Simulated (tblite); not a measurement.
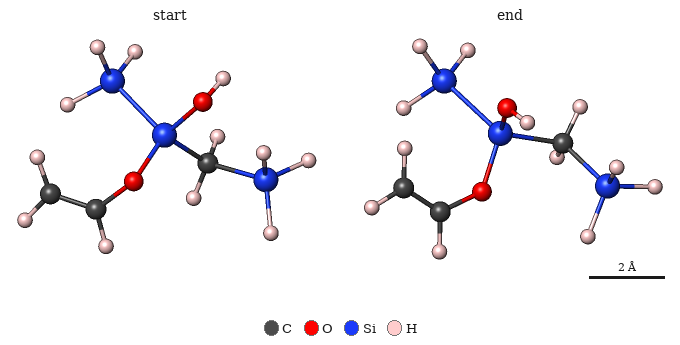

The structure of C$_{3}$H$_{12}$O$_{2}$Si$_{3}$ before (left) and after (right) a relaxation, at one scale.

A ball-and-stick model, seen face on.

Theory: GFN2-xTB geometry optimisation, gas phase (tblite 0.8.0). 

### What changed between the two?

The largest move after the best rigid fit is that of an H atom, 1.94 Å. Largest moves by element: H 1.94 Å, O 1.19 Å, C 0.82 Å, Si 0.58 Å. Some distances before and after: O–Si 1.737 → 1.636 Å, Si–Si 2.201 → 2.300 Å, O–Si 1.724 → 1.650 Å, C–O 1.393 → 1.343 Å. Bond angles that change, for instance: Si–O–H 109.4° → 121.9°, O–Si–C 109.9° → 99.6°, Si–C–Si 105.7° → 115.8°. Among other motions, groups turn about O–Si by about 115°, O–Si by about 105°, C–O by about 75°. The energy falls by 26.7 kcal/mol in 244 geometry steps.

Cost: the GFN2-xTB geometry optimisation behind this (20 atoms in its input) took 2.5 s on one thread of Arm Neoverse V1, with a peak memory of 0.18 GiB. The host was shared, so the time is rough.
